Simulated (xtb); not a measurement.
**SiF2 (SMILES F[Si]F) at GFN2-xTB (ALPB dmso, surface grid extreme)**

We compute a structure relaxation of SiF2. 

The calculation is run with xtb 6.7.1 later snapshot.

2 further runs of the same task are left out: 2 set aside as unsound or not needed.

## (1) The molecule

SiF2 has 3 atoms, charge 0, and is taken as a singlet. SMILES: `F[Si]F`. The shape was relaxed beforehand at GFN2-xTB. The run starts from this shape.

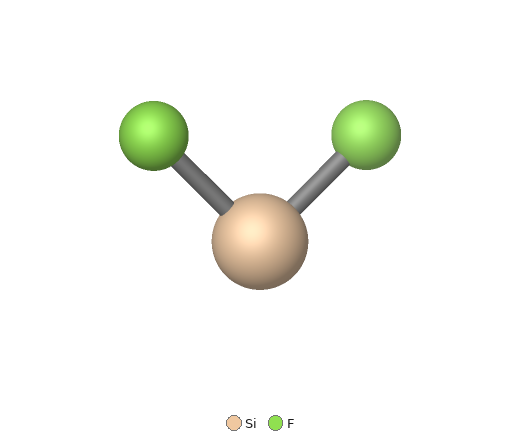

Viewed from a chosen angle; silicon light orange, fluorine green.

## (2) A geometry optimisation at GFN2-xTB (ALPB dmso, surface grid extreme)

detailed.inp

```
$gbsa
   gbsagrid=extreme
$end
```

coord

```
$coord
      0.009202966227     -0.014531993898     -1.407222353225  si
      2.203004921566     -0.032767851001      0.718436078060  f
     -2.212188990532      0.047299844899      0.688767377904  f
$end
```

The run is started by

```
$ xtb coord --chrg 0 -I detailed.inp -o --gfn2 --alpb dmso > run.log
```

What it wrote:

```text
* xtb version 6.7.1
[...]
      * Solvation model:               ALPB
        Solvent                        dmso
[...]
        Solvent mass                       7.8130E+01 g/mol
[...]
          :  # basis functions                  18          :
[...]
          :  # electrons                        18          :
[...]
          :  Hamiltonian                  GFN2-xTB          :
[...]
          :  net charge                          0          :
          :  unpaired electrons                  0          :
[...]
   *** convergence criteria satisfied after 13 iterations ***
[...]
   *** GEOMETRY OPTIMIZATION CONVERGED AFTER 4 ITERATIONS ***
[...]
   *** convergence criteria satisfied after 3 iterations ***
[...]
         ::                     SUMMARY                     ::
         :::::::::::::::::::::::::::::::::::::::::::::::::::::
         :: total energy             -11.267091991214 Eh    ::
         :: w/o Gsasa/hb/shift       -11.272548982715 Eh    ::
         :: gradient norm              0.000047927228 Eh/a0 ::
         :: HOMO-LUMO gap              3.737047260849 eV    ::
         ::.................................................::
         :: SCC energy               -11.287589187151 Eh    ::
         :: -> isotropic ES            0.031861041608 Eh    ::
         :: -> anisotropic ES         -0.000058792428 Eh    ::
         :: -> anisotropic XC         -0.009740806937 Eh    ::
         :: -> dispersion             -0.000884675898 Eh    ::
         :: -> Gsolv                   0.002567416525 Eh    ::
         ::    -> Gelec               -0.002889574976 Eh    ::
         ::    -> Gsasa               -0.001737702547 Eh    ::
         ::    -> Ghb                  0.000000000000 Eh    ::
         ::    -> Gshift               0.007194694049 Eh    ::
[...]
         9        2.0000           -0.4147227             -11.2852 (HOMO)
        10                         -0.2773887              -7.5481 (LUMO)
[...]
     #   Z          covCN         q      C6AA      α(0)
     1  14          1.409     0.555   189.862    29.532
     2   9          0.705    -0.278    12.082     4.104
     3   9          0.705    -0.278    12.082     4.104
[...]
     #   Z sym  total        # sym  WBO       # sym  WBO       # sym  WBO
 ---------------------------------------------------------------------------
     1  14      2.311 --     2      1.155     3      1.155
     2   9      1.194 --     1      1.155
     3   9      1.194 --     1      1.155
 ---------------------------------------------------------------------------
[...]
molecular dipole:
                 x           y           z       tot (Debye)
 q only:        0.008      -0.012      -1.184
   full:        0.004      -0.007      -0.662       1.684
molecular quadrupole (traceless):
[...]
          | TOTAL ENERGY              -11.267091991214 Eh   |
          | GRADIENT NORM               0.000047927228 Eh/α |
          | HOMO-LUMO GAP               3.737047260849 eV   |
           -------------------------------------------------
[...]
```

Standard error:

```text
normal termination of xtb
```

It took 0.025 s on 1 thread of Arm Neoverse V2, shared host.

Step by step:

| step | energy from the first frame kept (eV) |
| --- | --- |
| 0 | 0.0000 |
| 1 | -0.0007 |
| 2 | -0.0011 |
| 3 | -0.0011 |

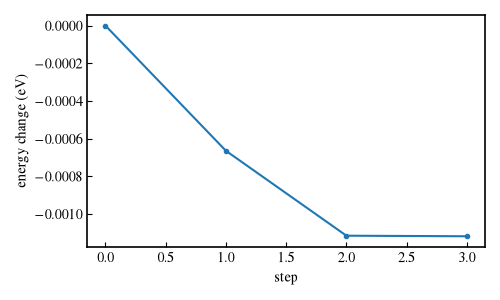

Energy along the run.

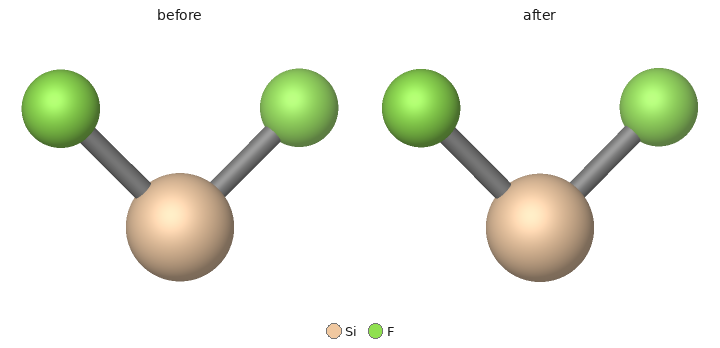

Before and after, at one scale.

After the run. Bond lengths: Si1–F2 1.622 Å, Si1–F3 1.622 Å. Angles: F2–Si1–F3 91.9°.

## (3) Summary of results

Level: GFN2-xTB (ALPB dmso, surface grid extreme).

| quantity | value |
| --- | --- |
| total energy at the end | -11.26709 Eh |
| dipole moment | 1.68 D |
| HOMO energy | -11.29 eV |
| LUMO energy | -7.55 eV |
| HOMO–LUMO gap | 3.74 eV |
| dispersion energy | -2.32 kJ/mol |
| solvent term in the energy | 6.7 kJ/mol |
| mean polarisability (D4 model) | 37.7 bohr³ |

What this shows: At the final geometry: Bond lengths: Si1–F2 1.622 Å, Si1–F3 1.622 Å. Angles: F2–Si1–F3 91.9°. The optimisation took 4 steps and changed the energy by -0.001 eV.
